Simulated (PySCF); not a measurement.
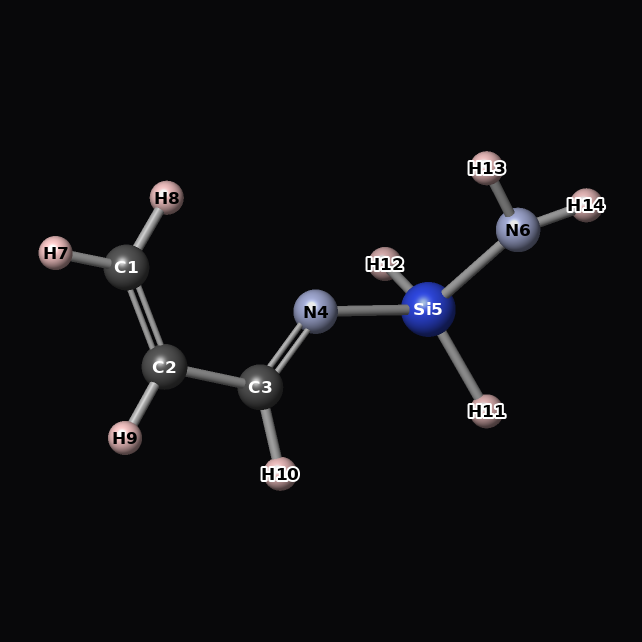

The geometry was computed by an optimisation with GFN2-xTB. No frequency run is at hand to confirm it as a minimum. Level of theory: delta-SCF UKS SCAN, pcX-2 on the ionised atom, pcseg-1 elsewhere, spin-free X2C (PySCF 2.14.0).

Give the core-electron binding energies (to vacuum; p and d levels without spin–orbit splitting) of C1 1s, C2 1s, C3 1s, N4 1s, Si5 1s, Si5 2p, N6 1s.

```
atom  level  binding energy (eV)
  C1     1s                290.3
  C2     1s                290.6
  C3     1s                291.9
  N4     1s                403.5
 Si5     1s               1846.5
 Si5     2p                106.8
  N6     1s                404.3
```

The geometry is semi-empirical. Around Si such bond lengths and angles can be off by a tenth of an ångström or more and by several degrees, and values that hang on the shape move with them.

The PySCF run behind this (14 atoms in its input) took 2.6 min of wall time on one thread of Arm Neoverse N1, with a peak memory of 0.63 GiB. The host was shared with other jobs.
